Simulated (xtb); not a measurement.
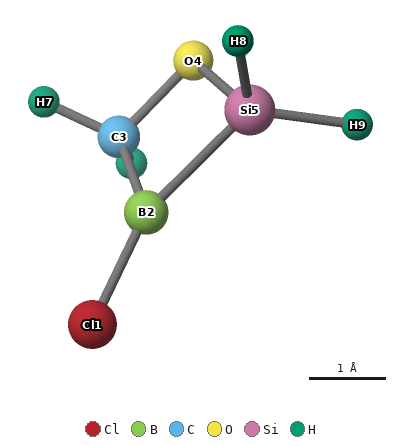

*The starting structure (ball-and-stick view, seen at a tilt; atoms are numbered from 1 in the order of the input).*

## CH$_{4}$BClOSi: geometry relaxation (part 1 of 2)

System: CH$_{4}$BClOSi.
Method: GFN2-xTB (xtb 6.7.1).

The geometry comes from this level: GFN2-xTB.

Input (struc.xyz):
```
9

Cl    -2.48522     1.14308     0.13293
B     -0.97556     0.40439    -0.00129
C      0.31826     0.63714     0.88959
O      1.17796    -0.30497     0.21332
Si     0.16494    -0.90161    -0.96437
H      0.78559     1.62671     0.84834
H      0.25940     0.35882     1.94694
H      0.01722    -2.34668    -0.78549
H      0.73742    -0.61689    -2.27998
```

File detailed.inp:
```
$chrg 0
$spin 0
$end
```

Run as:
```bash
xtb --input detailed.inp -o vtight -P 1 -- struc.xyz > xtb.out 2> xtb.err
```

Output:
```
* xtb version 6.7.1
   ID    Z sym.   atoms
    1   17 Cl     1
    2    5 B      2
    3    6 C      3
    4    8 O      4
    5   14 Si     5
    6    1 H      6-9

           -------------------------------------------------
          |                Calculation Setup                |
           -------------------------------------------------

          program call               : xtb --input detailed.inp -o vtight -P 1 -- struc.xyz
          coordinate file            : struc.xyz
          omp threads                :                     1

molecular fragmentation (1/2 indicates fragments):
111111212
# atoms in fragment 1/2:     7     2
 fragment masses (1/2) :      104.38        2.02
CMA distance (Bohr)    :   2.314
constraining FC (au)   :  0.0500

           -------------------------------------------------
          |                 G F N 2 - x T B                 |
           -------------------------------------------------

      * Hamiltonian:
        H0-scaling (s, p, d)           1.850000    2.230000    2.230000
        zeta-weighting                 0.500000
      * Dispersion:
        s8                             2.700000
        a1                             0.520000
        a2                             5.000000
        s9                             5.000000
      * Repulsion:
        kExp                           1.500000    1.000000
        rExp                           1.000000
      * Coulomb:
        alpha                          2.000000
        third order                    shell-resolved
        anisotropic                    true
        a3                             3.000000
        a5                             4.000000
        cn-shift                       1.200000
        cn-exp                         4.000000
        max-rad                        5.000000

          ...................................................
          :                      SETUP                      :
          :.................................................:
          :  # basis functions                  36          :
          :  # atomic orbitals                  34          :
          :  # shells                           16          :
          :  # electrons                        28          :
          :  max. iterations                   250          :
          :  Hamiltonian                  GFN2-xTB          :
          :  restarted?                      false          :
          :  GBSA solvation                  false          :
          :  PC potential                    false          :
          :  electronic temp.          300.0000000     K    :
          :  accuracy                    1.0000000          :
          :  -> integral cutoff          0.2500000E+02      :
          :  -> integral neglect         0.1000000E-07      :
          :  -> SCF convergence          0.1000000E-05 Eh   :
          :  -> wf. convergence          0.1000000E-03 e    :
          :  Broyden damping             0.4000000          :
          :  net charge                          0          :
          :  unpaired electrons                  0          :
          ...................................................

 iter      E             dE          RMSdq      gap      omega  full diag
   1    -15.6791507 -0.156792E+02  0.953E+00    3.32       0.0  T
   2    -15.7982900 -0.119139E+00  0.676E+00    1.90       1.0  T
   3    -15.8345193 -0.362293E-01  0.345E+00    2.91       1.0  T
   4    -15.8517671 -0.172478E-01  0.252E+00    2.33       1.0  T
   5    -15.8749683 -0.232012E-01  0.125E+00    2.56       1.0  T
   6    -15.8784555 -0.348722E-02  0.384E-01    2.74       1.0  T
   7    -15.8792496 -0.794125E-03  0.151E-01    2.68       1.0  T
   8    -15.8793018 -0.522019E-04  0.534E-02    2.69       1.0  T
   9    -15.8793062 -0.437707E-05  0.249E-02    2.69       1.3  T
  10    -15.8793075 -0.126880E-05  0.107E-02    2.69       3.1  T
  11    -15.8793079 -0.443859E-06  0.470E-03    2.69       7.1  T
  12    -15.8793080 -0.371822E-07  0.297E-03    2.69      11.2  T
  13    -15.8793080 -0.162370E-07  0.157E-03    2.69      21.3  T
  14    -15.8793080  0.328285E-09  0.620E-04    2.69      53.8  T
  15    -15.8793080 -0.278462E-08  0.192E-04    2.69     173.5  T

   *** convergence criteria satisfied after 15 iterations ***

         #    Occupation            Energy/Eh            Energy/eV
      -------------------------------------------------------------
         1        2.0000           -1.0585764             -28.8053
       ...           ...                  ...                  ...
         8        2.0000           -0.4970085             -13.5243
         9        2.0000           -0.4606012             -12.5336
        10        2.0000           -0.4580789             -12.4650
        11        2.0000           -0.4457351             -12.1291
        12        2.0000           -0.4166885             -11.3387
        13        2.0000           -0.4133110             -11.2468
        14        2.0000           -0.3791172             -10.3163 (HOMO)
        15                         -0.2801758              -7.6240 (LUMO)
        16                         -0.1998087              -5.4371
        17                         -0.1626801              -4.4268
        18                         -0.1199647              -3.2644
        19                         -0.0564298              -1.5355
       ...                                ...                  ...
        34                          0.7430488              20.2194
      -------------------------------------------------------------
                  HL-Gap            0.0989414 Eh            2.6923 eV
             Fermi-level           -0.3296465 Eh           -8.9701 eV

 SCC (total)                   0 d,  0 h,  0 min,  0.019 sec
 SCC setup                      ...        0 min,  0.000 sec (  0.901%)
 Dispersion                     ...        0 min,  0.000 sec (  0.366%)
 classical contributions        ...        0 min,  0.000 sec (  0.134%)
 integral evaluation            ...        0 min,  0.002 sec ( 13.275%)
 iterations                     ...        0 min,  0.011 sec ( 59.499%)
 molecular gradient             ...        0 min,  0.005 sec ( 24.428%)
 printout                       ...        0 min,  0.000 sec (  1.261%)

         :::::::::::::::::::::::::::::::::::::::::::::::::::::
         ::                     SUMMARY                     ::
         :::::::::::::::::::::::::::::::::::::::::::::::::::::
         :: total energy             -15.785550587494 Eh    ::
         :: gradient norm              0.000424410420 Eh/a0 ::
         :: HOMO-LUMO gap              2.692333797425 eV    ::
         ::.................................................::
         :: SCC energy               -15.879302315747 Eh    ::
         :: -> isotropic ES            0.056997254538 Eh    ::
         :: -> anisotropic ES         -0.000023692853 Eh    ::
         :: -> anisotropic XC         -0.002086900425 Eh    ::
         :: -> dispersion             -0.005613726857 Eh    ::
         :: repulsion energy           0.093751728254 Eh    ::
         :: add. restraining           0.000000000000 Eh    ::
         :: total charge               0.000000000000 e     ::
         :::::::::::::::::::::::::::::::::::::::::::::::::::::

      -----------------------------------------------------------
     |                   =====================                   |
     |                        A N C O P T                        |
     |                   =====================                   |
     |               Approximate Normal Coordinate               |
     |                Rational Function Optimizer                |
      -----------------------------------------------------------
      -----------------------------------------------------------
     |                   =====================                   |
     |                        A N C O P T                        |
     |                   =====================                   |
     |               Approximate Normal Coordinate               |
     |                Rational Function Optimizer                |
      -----------------------------------------------------------

          ...................................................
          :                      SETUP                      :
          :.................................................:
          :   optimization level         verytight          :
          :   max. optcycles                   200          :
          :   ANC micro-cycles                  20          :
          :   degrees of freedom                21          :
          :.................................................:
          :   RF solver                   davidson          :
          :   write xtbopt.log                true          :
          :   linear?                        false          :
          :   energy convergence         0.1000000E-06 Eh   :
          :   grad. convergence          0.2000000E-03 Eh/α :
          :   maxmium RF displ.          1.0000000          :
          :   Hlow (freq-cutoff)         0.1000000E-01      :
          :   Hmax (freq-cutoff)         5.0000000          :
          :   S6 in model hess.         20.0000000          :
          ...................................................

generating ANC from exact Hessian ...
Using Lindh-Hessian (1995)
 Shifting diagonal of input Hessian by    3.0691251074696987E-003
 Lowest  eigenvalues of input Hessian
    0.000000    0.000000    0.000000    0.000000    0.000000    0.000000
    0.010000    0.011813    0.021088    0.024632    0.033916    0.044248
    0.053220    0.082319    0.098501    0.134532    0.141127    0.165131
 Highest eigenvalues
    0.616602    0.944968    1.060348    1.231973    1.421370    1.462904

........................................................................
.............................. CYCLE    1 ..............................
........................................................................

 iter      E             dE          RMSdq      gap      omega  full diag
   1    -15.8793080 -0.158793E+02  0.777E-05    2.69       0.0  T
   2    -15.8793080 -0.601652E-11  0.605E-05    2.69     550.6  T
   3    -15.8793080 -0.631140E-11  0.418E-05    2.69     798.2  T
     SCC iter.                  ...        0 min,  0.003 sec
     gradient                   ...        0 min,  0.005 sec
 * total energy  :   -15.7855506 Eh     change       -0.1195808E-09 Eh
   gradient norm :     0.0004250 Eh/α   predicted     0.0000000E+00 (-100.00%)
   displ. norm   :     0.0032139 α      lambda       -0.4495578E-06
   maximum displ.:     0.0015415 α      in ANC's #7, #2, #3, ...

........................................................................
.............................. CYCLE    2 ..............................
........................................................................

 iter      E             dE          RMSdq      gap      omega  full diag
   1    -15.8793400 -0.158793E+02  0.110E-02    2.69       0.0  T
   2    -15.8793400 -0.488186E-08  0.753E-03    2.69       4.4  T
   3    -15.8793400  0.102439E-07  0.154E-03    2.69      21.7  T
   4    -15.8793400 -0.101274E-07  0.884E-04    2.69      37.7  T
   5    -15.8793400 -0.259809E-08  0.330E-04    2.69     101.0  T
     SCC iter.                  ...        0 min,  0.004 sec
     gradient                   ...        0 min,  0.005 sec
 * total energy  :   -15.7855508 Eh     change       -0.1780344E-06 Eh
   gradient norm :     0.0001385 Eh/α   predicted    -0.2253441E-06 (  26.57%)
   displ. norm   :     0.0036712 α      lambda       -0.1886491E-06
   maximum displ.:     0.0025911 α      in ANC's #1, #2, #4, ...

........................................................................
.............................. CYCLE    3 ..............................
........................................................................

 iter      E             dE          RMSdq      gap      omega  full diag
   1    -15.8793415 -0.158793E+02  0.910E-03    2.69       0.0  T
   2    -15.8793415 -0.187193E-08  0.594E-03    2.69       5.6  T
   3    -15.8793415 -0.509068E-09  0.563E-04    2.69      59.2  T
   4    -15.8793415 -0.248761E-10  0.411E-04    2.69      81.2  T
     SCC iter.                  ...        0 min,  0.003 sec
     gradient                   ...        0 min,  0.005 sec
 * total energy  :   -15.7855509 Eh     change       -0.1001955E-06 Eh
   gradient norm :     0.0001226 Eh/α   predicted    -0.9523068E-07 (  -4.96%)
   displ. norm   :     0.0011945 α      lambda       -0.4840456E-07
   maximum displ.:     0.0006162 α      in ANC's #1, #2, #8, ...

........................................................................
.............................. CYCLE    4 ..............................
........................................................................

 iter      E             dE          RMSdq      gap      omega  full diag
   1    -15.8793266 -0.158793E+02  0.329E-03    2.69       0.0  T
   2    -15.8793266 -0.569660E-09  0.215E-03    2.69      15.5  T
   3    -15.8793266  0.240789E-08  0.591E-04    2.69      56.4  T
   4    -15.8793266 -0.245219E-08  0.360E-04    2.69      92.7  T
     SCC iter.                  ...        0 min,  0.003 sec
     gradient                   ...        0 min,  0.005 sec
 * total energy  :   -15.7855509 Eh     change       -0.3187314E-07 Eh
   gradient norm :     0.0000390 Eh/α   predicted    -0.2430751E-07 ( -23.74%)
   displ. norm   :     0.0007916 α      lambda       -0.4927725E-08
   maximum displ.:     0.0006287 α      in ANC's #1, #3, #2, ...

   *** GEOMETRY OPTIMIZATION CONVERGED AFTER 4 ITERATIONS ***

------------------------------------------------------------------------
 total energy gain   :        -0.0000003 Eh       -0.0002 kcal/mol
 total RMSD          :         0.0014699 a0        0.0008 Å
 total power (kW/mol):        -0.0002036 (step)   -0.0169 (real)
------------------------------------------------------------------------

 ANCopt (total)                0 d,  0 h,  0 min,  0.048 sec
 optimizer setup                ...        0 min,  0.000 sec (  0.286%)
 model hessian                  ...        0 min,  0.001 sec (  2.628%)
 ANC generation                 ...        0 min,  0.000 sec (  0.539%)
 coordinate transformation      ...        0 min,  0.000 sec (  0.137%)
 single point calculation       ...        0 min,  0.044 sec ( 92.300%)
 optimization log               ...        0 min,  0.000 sec (  0.901%)
 hessian update                 ...        0 min,  0.000 sec (  0.118%)
 rational function              ...        0 min,  0.001 sec (  1.240%)

================
 final structure:
================
```

The xtb run behind this (9 atoms in its input) needed 0.15 s of wall time on one thread of Intel Xeon at 2.5 GHz (Skylake/Cascade Lake). The host was shared, so the time is rough.
